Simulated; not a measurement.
# Where the states of liquid K₂CO₃ at 1190 K lie

Liquid K₂CO₃ at 1190 K. The cell, 180 atoms, is a snapshot of molecular dynamics with a classical force field. A PBE calculation by the program (a plane-wave cutoff of 420 eV and the Γ point alone). The curves show what each element contributes.

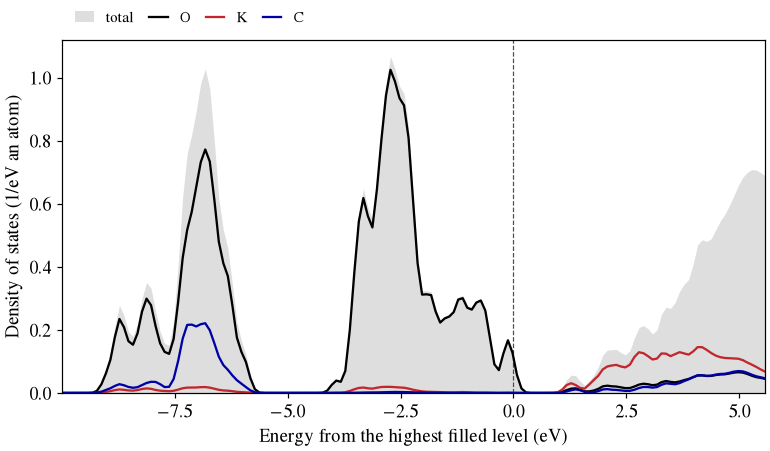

Filled and empty levels are 1.2 eV apart. Only the Γ point was run; other k-points may narrow this a little. The uppermost 1.5 eV of filled states are almost all O p. Above the gap the curves fall short of the total, since atomic orbitals describe the empty states only in part. Gaps from PBE are as a rule too small. Another cell of the same composition would give somewhat different levels, above all at the edges of the gap, where single levels can stand apart from the rest.

Cost of the run (SCF and DOS, PBE, K2CO3, 180 atoms, k-mesh 1×1×1, cutoff 420 eV): 61 s of wall time on 16 threads of Arm Neoverse V1, shared host.
